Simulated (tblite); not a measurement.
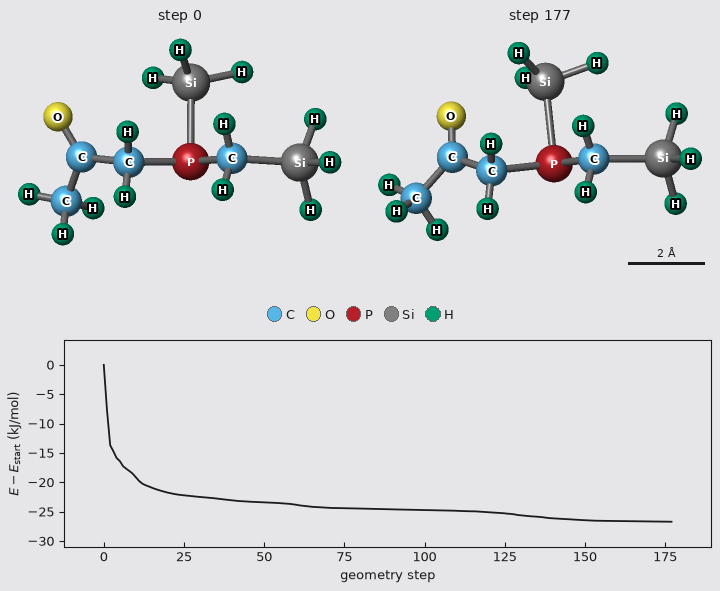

First and last geometry of a relaxation of C4H13OPSi2, with the history of the run. The picture is a ball-and-stick view, seen at a tilt.

Computed with GFN2-xTB geometry optimisation, gas phase in tblite. 

What do the curves and the structures tell?

It converged. Over 177 geometry steps the energy falls by 26.7 kJ/mol. The atom that moves furthest after the best rigid fit is the O atom (1.15 Å). By element the largest moves are O 1.15 Å, H 1.03 Å, C 0.38 Å, Si 0.19 Å, P 0.15 Å. Among the contacts that change: O–Si 3.734 → 2.673 Å, C–Si 1.864 → 1.904 Å, H–Si 1.488 → 1.454 Å, C–P 1.857 → 1.889 Å. Among the angles between lasting bonds that change: C–C–P 118.7° → 106.5°, C–C–H 106.5° → 112.6°, P–Si–H 107.2° → 113.2°. Among other motions, groups turn about C–C by about 45°.

| step | E − E(0), kJ/mol |
| --- | --- |
| 0 | 0.00 |
| 1 | -7.69 |
| 2 | -13.69 |
| 3 | -14.73 |
| 4 | -15.86 |
| 5 | -16.38 |
| 6 | -17.26 |
| 7 | -17.69 |
| 8 | -18.08 |
| 9 | -18.52 |
| 10 | -19.14 |
| 19 | -21.63 |
| 28 | -22.39 |
| 36 | -22.82 |
| 45 | -23.29 |
| 54 | -23.51 |
| 63 | -24.06 |
| 72 | -24.38 |
| 80 | -24.47 |
| 89 | -24.60 |
| 98 | -24.71 |
| 107 | -24.80 |
| 115 | -24.94 |
| 124 | -25.24 |
| 133 | -25.78 |
| 142 | -26.20 |
| 151 | -26.48 |
| 159 | -26.59 |
| 168 | -26.66 |
| 177 | -26.71 |

Run time: the GFN2-xTB geometry optimisation behind this (21 atoms in its input) took 1.1 s (wall time) on one thread of AMD EPYC 9R45, with a peak memory of 0.18 GiB. The host was shared, so the time is rough.
